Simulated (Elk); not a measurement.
# Single-point calculation of Co

System: Co (P6₃/mmc, 8 atoms in the cell).
Method: DFT, PBE, all-electron APW+lo, core hole, Dirac cores, scalar-relativistic bands (Elk 11.2.3 (patched build)).

The structure was built on a prototype by a generator; it need not be a known phase. The run did not end well. It belongs to a series of runs on one base structure; here: hole of 1 electron in 2p3/2 of atom 1 (Co).

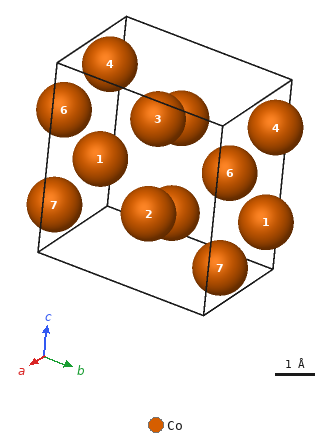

The structure as given in the input (spheres-only view of the reduced cell, seen slightly off an axis; atoms are numbered from 1 in the order of the input).

Input file (elk.in):
```
tasks
  0

xctype
  20

rgkmax
  7.0

gmaxvr
  12.0

lmaxapw
  8

lmaxo
  6

lmaxi
  3

nrmtscf
  1.5

nempty
  12

epspot
  1e-06

epsengy
  1e-05

maxscl
  120

lradstp
  4

swidth
  0.003

reducebf
  0.5

spinpol
  .true.

sppath
  './'

avec
  -7.06124714591 4.07681294051 7.62614691758
  7.06124714591 -4.07681294051 7.62614691758
  2.35374904865 4.07681294051 -7.62614691758

atoms
  2
  'Co_h1.in'
  1
  0.958333333000 0.291666667000 0.000000000000   0.000 0.000 -0.500
  'Co.in'
  7
  0.458333333000 0.791666667000 0.000000000000   0.000 0.000 -0.500
  0.458333333000 0.291666667000 0.500000000000   0.000 0.000 -0.500
  0.958333333000 0.791666667000 0.500000000000   0.000 0.000 -0.500
  0.541666667000 0.208333333000 0.000000000000   0.000 0.000 -0.500
  0.041666667000 0.708333333000 0.000000000000   0.000 0.000 -0.500
  0.041666667000 0.208333333000 0.500000000000   0.000 0.000 -0.500
  0.541666667000 0.708333333000 0.500000000000   0.000 0.000 -0.500

ngridk
  10 10 10
```

Species file Co.in:
```
 'Co'                                       : spsymb
 'cobalt'                                   : spname
  -27.0000                                  : spzn
   107428.6517                              : spmass
  0.384900E-06    2.2200    45.5133    500    : rminsp, rmt, rmaxsp, nrmt
  10                                        : nstsp
   1   0   1   2.00000  T                   : nsp, lsp, ksp, occsp, spcore
   2   0   1   2.00000  T
   2   1   1   2.00000  T
   2   1   2   4.00000  T
   3   0   1   2.00000  T
   3   1   1   2.00000  F
   3   1   2   4.00000  F
   3   2   2   4.00000  F
   3   2   3   3.00000  F
   4   0   1   2.00000  F
   1                                        : apword
    0.1500   0  F                           : apwe0, apwdm, apwve
   0                                        : nlx
   5                                        : nlorb
   0   2                                    : lorbl, lorbord
    0.1500   0  F                           : lorbe0, lorbdm, lorbve
    0.1500   1  F
   1   2                                    : lorbl, lorbord
    0.1500   0  F                           : lorbe0, lorbdm, lorbve
    0.1500   1  F
   2   2                                    : lorbl, lorbord
    0.1500   0  F                           : lorbe0, lorbdm, lorbve
    0.1500   1  F
   1   2                                    : lorbl, lorbord
    0.1500   0  F                           : lorbe0, lorbdm, lorbve
   -2.3834   0  T
   2   2                                    : lorbl, lorbord
    0.1500   0  F                           : lorbe0, lorbdm, lorbve
   -0.3072   0  T
```

Command:
```bash
OMP_NUM_THREADS=2 elk
```

INFO.OUT (set-up, first and last loops):
```
┌─────────────────────────┐
│ Elk code version 11.2.3 │
└─────────────────────────┘

All units are atomic (Hartree, Bohr, etc.)

┌─────────────────────────────────────────────────┐
│ Ground-state run starting from atomic densities │
└─────────────────────────────────────────────────┘

Lattice vectors :
  -7.061247146       4.076812941       7.626146918
   7.061247146      -4.076812941       7.626146918
   2.353749049       4.076812941      -7.626146918

Reciprocal lattice vectors :
 -0.1433540020E-16  0.7706001476      0.4119501876
  0.6673593040      0.3853000738      0.4119501876
  0.6673593040       1.155900221     -0.1785951300E-16

Unit cell volume      :    585.4315141
Brillouin zone volume :   0.4237049210

Muffin-tin inner radius fraction :   0.1000000000E-01

Nuclei treated as point charges

Species : 1 (Co_h1)
 parameters loaded from : Co_h1.in
 name : cobalt
 nuclear charge    :   -27.00000000
 electronic charge :    27.00000000
 atomic mass :    107428.6517
 muffin-tin radius :    2.220000000
 number of radial points in muffin-tin :    749
 inner part over the whole radius :   0.9926001215E-02
 number on inner part of muffin-tin    :    533
 approximate nuclear radius :   0.7243775530E-04
 number of mesh points to nuclear radius :    265
 atomic positions (lattice), magnetic fields (Cartesian) :
  1 :   0.00000000  0.00000000  0.00000000    0.00000000  0.00000000 -0.50000000

Species : 2 (Co)
 parameters loaded from : Co.in
 name : cobalt
 nuclear charge    :   -27.00000000
 electronic charge :    27.00000000
 atomic mass :    107428.6517
 muffin-tin radius :    2.220000000
 number of radial points in muffin-tin :    749
 inner part over the whole radius :   0.9926001215E-02
 number on inner part of muffin-tin    :    533
 approximate nuclear radius :   0.7243775530E-04
 number of mesh points to nuclear radius :    265
 atomic positions (lattice), magnetic fields (Cartesian) :
  1 :   0.50000000  0.50000000  0.00000000    0.00000000  0.00000000 -0.50000000
  2 :   0.50000000  0.00000000  0.50000000    0.00000000  0.00000000 -0.50000000
  3 :   0.00000000  0.50000000  0.50000000    0.00000000  0.00000000 -0.50000000
  4 :   0.58333333  0.91666667  0.00000000    0.00000000  0.00000000 -0.50000000
  5 :   0.08333333  0.41666667  0.00000000    0.00000000  0.00000000 -0.50000000
  6 :   0.08333333  0.91666667  0.50000000    0.00000000  0.00000000 -0.50000000
  7 :   0.58333333  0.41666667  0.50000000    0.00000000  0.00000000 -0.50000000

Total number of atoms per unit cell :    8
Total muffin-tin volume :    366.6380375
 ratio of muffin-tin to unit cell volume :   0.6262697322

Spin treatment :
 spin-polarised
 global magnetic field (Cartesian) :    0.000000000       0.000000000       0.000000000
 collinear magnetisation in z-direction

Number of Bravais lattice symmetries :    8
Number of crystal symmetries         :    4
Crystal has no inversion symmetry
Complex Hermitian eigensolver will be used

k-point grid :     10    10    10
k-point offset :    0.000000000       0.000000000       0.000000000
k-point set is reduced with full crystal symmetry group
Total number of k-points :      305

Muffin-tin radius times maximum |G+k| :    7.000000000
 using average radius
Maximum |G+k| for APW functions       :    3.153153153
Maximum (1/2)|G+k|²                   :    4.971187404
Maximum |G| for potential and density :    12.00000000
Constant for pseudocharge density :    7
 order of it for each species :   14  14
 order of it for pair densities of each species (exact exchange by exxq0 0: 14) :   10  10
Radial integration step length :    4

G-vector grid sizes :     45    45    35
Number of G-vectors :    17083

Maximum angular momentum used for
 APW functions            :    8
 outer part of muffin-tin :    6
 inner part of muffin-tin :    3

Total nuclear charge    :   -216.0000000
Total core charge       :    95.00000000
Total valence charge    :    121.0000000
Total excess charge     :    0.000000000
Total electronic charge :    216.0000000

Effective Wigner radius, rₛ :   0.8649239284

Number of empty states         :     96
Total number of valence states :    314
Total number of core states    :     96

Third-order local-orbitals added for an l without core states : T
Total number of local-orbitals :    176

Exchange-correlation functional :     20     0     0
 Perdew-Burke-Ernzerhof, Phys. Rev. Lett. 77, 3865 (1996)
 gradient requirement :    1
 generalised gradient approximation (GGA)

Smearing type :    3
 Fermi-Dirac
Smearing width :   0.3000000000E-02
Effective electronic temperature (K) :    947.3250744

Mixing type :    3
 Broyden mixing, J. Phys. A: Math. Gen. 17, L317 (1984)

Kohn-Sham potential initialised from atomic data

┌──────────────────────────────┐
│ Self-consistent loop started │
└──────────────────────────────┘

┌─────────────────┐
│ Loop number : 1 │
└─────────────────┘

Energies :
 Fermi                       :     0.24124320552845
 sum of occupied eigenvalues :     -6431.7801398756
 electron kinetic            :      11271.499881882
 core electron kinetic       :      10182.844682504
 Coulomb                     :     -21916.864596272
 Coulomb potential           :     -17085.611333892
 nuclear-nuclear             :     -2013.4574470378
 electron-nuclear            :     -22801.366890056
 Hartree                     :      2897.9597408221
 Madelung                    :     -13374.058929326
 xc potential                :     -616.76413144723
 xc effective B-field        :    -0.65452159040060
 external B-field            :      0.0000000000000
 exchange                    :     -464.70188895072
 correlation                 :     -10.213166196022
 electron entropic           :    -0.54807933405574E-02
 total energy                :     -11120.285250331
 (external B-field energy excluded from total)

Density of states at Fermi energy :    183.8494298
 (states/Hartree/unit cell)

Estimated indirect band gap :   0.5169914870E-04
 from k-point 295 to k-point 148
Estimated direct band gap   :   0.9058015508E-03
 at k-point 246

Charges :
 core                        :    95.00000000
 valence                     :    121.0000000
 interstitial                :    9.684681729
 muffin-tins (core leakage)
  species : 1 (Co_h1)
   atom 1                    :    26.28133239     (  0.1003965481E-02)
  species : 2 (Co)
   atom 1                    :    25.71189199     (  0.1230858074E-02)
   atom 2                    :    25.73476950     (  0.1230859362E-02)
   atom 3                    :    25.73476950     (  0.1230859362E-02)
   atom 4                    :    25.73731465     (  0.1231240228E-02)
   atom 5                    :    25.73731465     (  0.1231240228E-02)
   atom 6                    :    25.68896280     (  0.1230822376E-02)
   atom 7                    :    25.68896280     (  0.1230822376E-02)
 total in muffin-tins        :    206.3153183
 total calculated charge     :    215.9879147
 total charge                :    216.0000000
 error                       :   0.1208531463E-01

Moments :
 interstitial                :  -0.4809040140
 muffin-tins
  species : 1 (Co_h1)
   atom 1                    :   0.9185405956
  species : 2 (Co)
   atom 1                    :    2.026550276
   atom 2                    :    2.001068548
   atom 3                    :    2.001068548
   atom 4                    :    2.012808264
   atom 5                    :    2.012808264
   atom 6                    :    2.046224300
   atom 7                    :    2.046224300
 total in muffin-tins        :    15.06529310
 total moment                :    14.58438908

┌─────────────────┐
│ Loop number : 2 │
└─────────────────┘

Energies :
 Fermi                       :     0.24150587806229
 sum of occupied eigenvalues :     -6431.7611129532
 electron kinetic            :      11268.147426924
 core electron kinetic       :      10180.692473602
 Coulomb                     :     -21917.300227611
 Coulomb potential           :     -17085.397926290
 nuclear-nuclear             :     -2013.4574470378
 electron-nuclear            :     -22802.460244150
 Hartree                     :      2898.6174635769
 Madelung                    :     -13374.601264466
 xc potential                :     -613.72187968373
 xc effective B-field        :    -0.65159968264323
 external B-field            :      0.0000000000000
 exchange                    :     -464.74090236414
 correlation                 :     -10.213146785187
 electron entropic           :    -0.55010316520231E-02
 total energy                :     -11124.112350869
 (external B-field energy excluded from total)

Density of states at Fermi energy :    184.6975559
 (states/Hartree/unit cell)

Estimated indirect band gap :   0.3825605614E-04
 from k-point 111 to k-point 146
Estimated direct band gap   :   0.1007870499E-02
 at k-point 71

Charges :
 core                        :    95.00000000
 valence                     :    121.0000000
 interstitial                :    9.666047370
 muffin-tins (core leakage)
  species : 1 (Co_h1)
   atom 1                    :    26.23771366     (  0.1005372041E-02)
  species : 2 (Co)
   atom 1                    :    25.72142087     (  0.1229057797E-02)
   atom 2                    :    25.74015949     (  0.1229194596E-02)
   atom 3                    :    25.74015949     (  0.1229194596E-02)
   atom 4                    :    25.74463883     (  0.1229541556E-02)
   atom 5                    :    25.74463883     (  0.1229541556E-02)
   atom 6                    :    25.70261072     (  0.1228872116E-02)
   atom 7                    :    25.70261072     (  0.1228872116E-02)
 total in muffin-tins        :    206.3339526
 total calculated charge     :    215.9879218
 total charge                :    216.0000000
 error                       :   0.1207823953E-01

Moments :
 interstitial                :  -0.4843308034
 muffin-tins
  species : 1 (Co_h1)
   atom 1                    :   0.9482777274
  species : 2 (Co)
   atom 1                    :    2.018895526
   atom 2                    :    1.996517227
   atom 3                    :    1.996517227
   atom 4                    :    2.006306184
   atom 5                    :    2.006306184
   atom 6                    :    2.035483216
   atom 7                    :    2.035483216
 total in muffin-tins        :    15.04378651
 total moment                :    14.55945570

RMS change in Kohn-Sham potential (target) :    4.023623537     (  0.1000000000E-05)
Absolute change in total energy (target)   :    3.827100538     (  0.1000000000E-04)

[... loops left out ...]

┌─────────────────┐
│ Loop number : 7 │
└─────────────────┘

Energies :
 Fermi                       :     0.33177839808687
 sum of occupied eigenvalues :     -6411.3257059894
 electron kinetic            :      11285.411452061
 core electron kinetic       :      10183.078645418
 Coulomb                     :     -21922.439642457
 Coulomb potential           :     -17063.475347509
 nuclear-nuclear             :     -2013.4574470378
 electron-nuclear            :     -22835.052005492
 Hartree                     :      2926.0698100729
 Madelung                    :     -13390.701968702
 xc potential                :     -633.25092503106
 xc effective B-field        :    -0.62596034400246E-02
 external B-field            :      0.0000000000000
 exchange                    :     -465.89879443404
 correlation                 :     -10.247480517028
 electron entropic           :    -0.11749646663661E-01
 total energy                :     -11113.186214993
 (external B-field energy excluded from total)

Density of states at Fermi energy :    394.5311587
 (states/Hartree/unit cell)

Estimated indirect band gap :   0.5756698847E-04
 from k-point 244 to k-point 111
Estimated direct band gap   :   0.1112114341E-03
 at k-point 111

Charges :
 core                        :    95.00000000
 valence                     :    121.0000000
 interstitial                :    9.038976347
 muffin-tins (core leakage)
  species : 1 (Co_h1)
   atom 1                    :    26.20685569     (  0.1017617112E-02)
  species : 2 (Co)
   atom 1                    :    24.37363138     (  0.1225146574E-02)
   atom 2                    :    27.05017595     (  0.1164285550E-02)
   atom 3                    :    27.05017595     (  0.1164285550E-02)
   atom 4                    :    23.68106483     (  0.1229395342E-02)
   atom 5                    :    23.68106483     (  0.1229395342E-02)
   atom 6                    :    27.45902750     (  0.1137393247E-02)
   atom 7                    :    27.45902750     (  0.1137393247E-02)
 total in muffin-tins        :    206.9610237
 total calculated charge     :    215.9880438
 total charge                :    216.0000000
 error                       :   0.1195616245E-01

Moments :
 interstitial                :  -0.3461146279
 muffin-tins
  species : 1 (Co_h1)
   atom 1                    :  -0.1024506477E-01
  species : 2 (Co)
   atom 1                    :   0.9880040193E-01
   atom 2                    :   0.1160124855E-01
   atom 3                    :   0.1160124855E-01
   atom 4                    :   0.1947686878
   atom 5                    :   0.1947686878
   atom 6                    :   0.3225734945E-01
   atom 7                    :   0.3225734945E-01
 total in muffin-tins        :   0.5658099089
 total moment                :   0.2196952810

RMS change in Kohn-Sham potential (target) :   0.9997228896     (  0.1000000000E-05)
Absolute change in total energy (target)   :    3.344620421     (  0.1000000000E-04)

┌─────────────────┐
│ Loop number : 8 │
└─────────────────┘
```

File EVALCORE.OUT:
```
Species :    1 (Co_h1), atom :    1
 n =  1, l =  0, k =  1 :   -280.9574849
 n =  2, l =  0, k =  1 :   -33.63887038
 n =  2, l =  1, k =  1 :   -29.49850000
 n =  2, l =  1, k =  2 :   -28.93356882
 n =  3, l =  0, k =  1 :   -3.225327430

Species :    2 (Co), atom :    1
 n =  1, l =  0, k =  1 :   -278.3308860
 n =  2, l =  0, k =  1 :   -32.37980321
 n =  2, l =  1, k =  1 :   -28.00227071
 n =  2, l =  1, k =  2 :   -27.45753572
 n =  3, l =  0, k =  1 :   -3.126506974

Species :    2 (Co), atom :    2
 n =  1, l =  0, k =  1 :   -278.4175691
 n =  2, l =  0, k =  1 :   -32.46555231
 n =  2, l =  1, k =  1 :   -28.08841994
 n =  2, l =  1, k =  2 :   -27.54364139
 n =  3, l =  0, k =  1 :   -3.194039378

Species :    2 (Co), atom :    3
 n =  1, l =  0, k =  1 :   -278.4175691
 n =  2, l =  0, k =  1 :   -32.46555231
 n =  2, l =  1, k =  1 :   -28.08841994
 n =  2, l =  1, k =  2 :   -27.54364139
 n =  3, l =  0, k =  1 :   -3.194039378

Species :    2 (Co), atom :    4
 n =  1, l =  0, k =  1 :   -278.3239559
 n =  2, l =  0, k =  1 :   -32.37268918
 n =  2, l =  1, k =  1 :   -27.99518846
 n =  2, l =  1, k =  2 :   -27.45045071
 n =  3, l =  0, k =  1 :   -3.119386010

Species :    2 (Co), atom :    5
 n =  1, l =  0, k =  1 :   -278.3239559
 n =  2, l =  0, k =  1 :   -32.37268918
 n =  2, l =  1, k =  1 :   -27.99518846
 n =  2, l =  1, k =  2 :   -27.45045071
 n =  3, l =  0, k =  1 :   -3.119386010

Species :    2 (Co), atom :    6
 n =  1, l =  0, k =  1 :   -278.4583208
 n =  2, l =  0, k =  1 :   -32.50403075
 n =  2, l =  1, k =  1 :   -28.12745148
 n =  2, l =  1, k =  2 :   -27.58261742
 n =  3, l =  0, k =  1 :   -3.217229649

Species :    2 (Co), atom :    7
 n =  1, l =  0, k =  1 :   -278.4583208
 n =  2, l =  0, k =  1 :   -32.50403075
 n =  2, l =  1, k =  1 :   -28.12745148
 n =  2, l =  1, k =  2 :   -27.58261742
 n =  3, l =  0, k =  1 :   -3.217229649
```

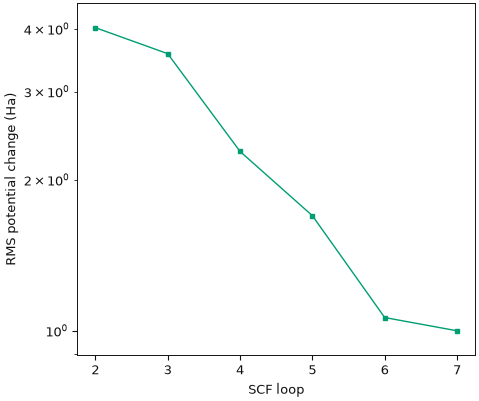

Convergence of the self-consistent field: RMS potential change against the SCF loop. The run ended after 7 loops.

Outcome:

| quantity | value |
| --- | --- |
| outcome | stopped at the time limit |
| space group (tolerance 0.01 Å) | P6₃/mmc (194) |
| hardware | 2 threads of Arm Neoverse V2, 24 GiB of memory available, shared host |
| wall time | 20 min (CPU time 40 min) |
| peak memory | 1 GiB |

What went wrong:

The run was cut off by its time limit, so the output is incomplete.
